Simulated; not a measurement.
**C3H5F2NO (SMILES CC(F)(F)C(N)=O): density, localisation and related maps**

```xyz
12

C    -0.6746    2.5287   -1.0117
C     0.5158    2.0936   -0.2027
C     0.7827    2.9895    1.0320
F     1.6453    2.1240   -0.9705
F     0.3665    0.7855    0.2022
N     1.1986    2.3154    2.1287
O     0.6424    4.1934    0.9578
H    -0.5506    3.5846   -1.2824
H    -0.7404    1.9083   -1.9163
H    -1.5934    2.4179   -0.4191
H     1.4313    2.8397    2.9636
H     1.2666    1.3064    2.1249
```

Geometry: B3LYP-D3(BJ)/def2-SVP.

These are results of isolated molecule in a Gaussian basis; Kohn-Sham density functional theory, functional PBE0, not measurements.

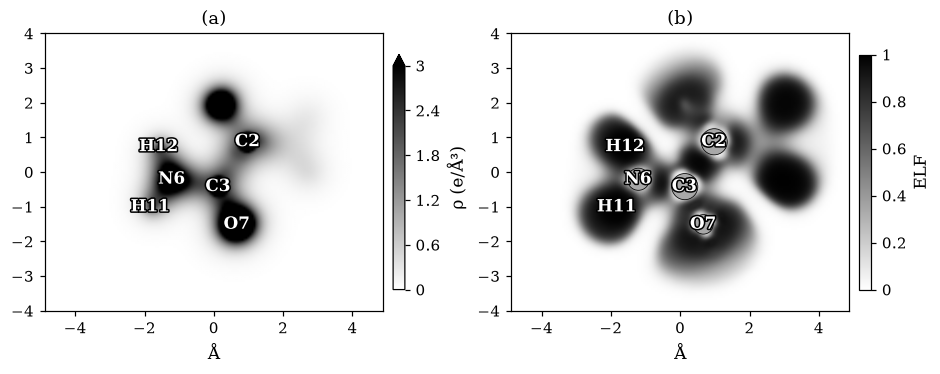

Figure 1. (a) electron density; (b) electron localisation function on the plane of atoms N6, C3 and O7. Grey discs cover the atomic cores in the ELF map.

Question: What do the fields say about this system?

Answer: The section cuts through C, N, O and H sites.
C–O (1.21 Å): the density is about 3.3 e/Å³ at the midpoint; the ELF peaks at about 0.85 between the atoms; a short, multiple covalent bond.
C–N (1.35 Å): ρ is about 2.4 e/Å³ halfway; the ELF peaks at about 0.90 between the atoms; localised, covalent bonding.
N–H (1.01 Å): the density is about 2.9 e/Å³ at the midpoint; the ELF climbs to about 1 towards the hydrogen, as it does in any bond to H (a covalent bond by its length).
C–C (1.55 Å): ρ at the midpoint is about 1.7 e/Å³; the ELF peaks at about 1 between the atoms (a shared electron pair).
The ELF also peaks beside O7 and F5, away from the bonds: lone-pair regions.

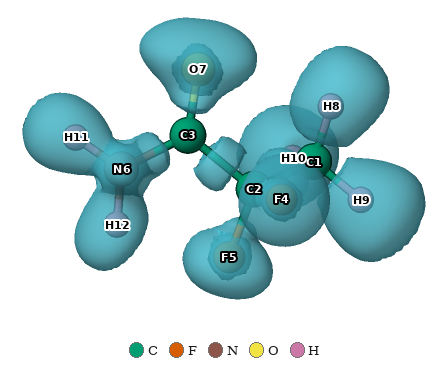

Figure 2. Isosurface of the ELF at 0.75 (cyan), seen at a tilt. Core shells and regions of very low density are left out.

Question: Describe the localisation domains.

Answer: The surface consists of two regions between bonded C–C atoms (shared pairs), three regions around hydrogen nuclei, two regions on F in which the atom's valence shell and bonds are merged, one region on O in which the atom's valence shell and bonds are merged and one joined region spread over several atoms (H, N), in which their bonds and any lone pairs are merged.

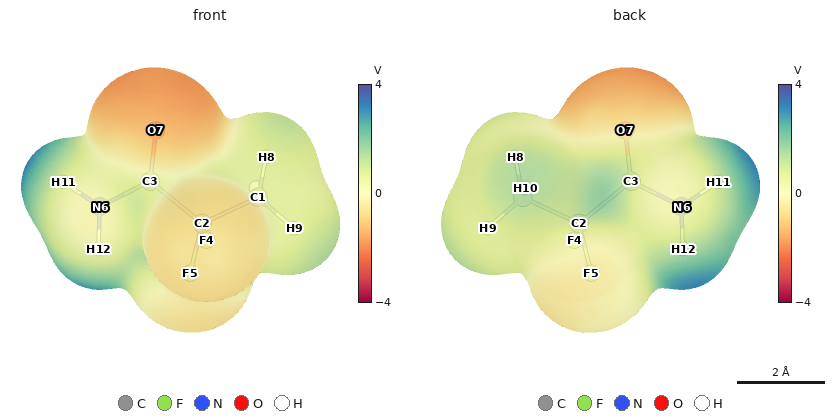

Figure 3. The electrostatic potential painted on the density surface at 0.004 e/bohr³, seen from the front and from behind; red is negative and blue positive.

Question: Where is the surface potential most negative and most positive?

Answer: The most negative region (about −1.8 V) lies over O7, the most positive (about +3.1 V) over H11 and H12. O7 is a likely acceptor of a hydrogen bond.

Run time: the run behind this (12 atoms in its input) needed 7.8 s on 2 threads of Intel Xeon. The command was `dft run input.yaml --threads 2 --pin off --max-ram 4350MiB --events-out events.jsonl --progress --plain --runs-dir runs`. The host was shared with other jobs. The program was a development build.
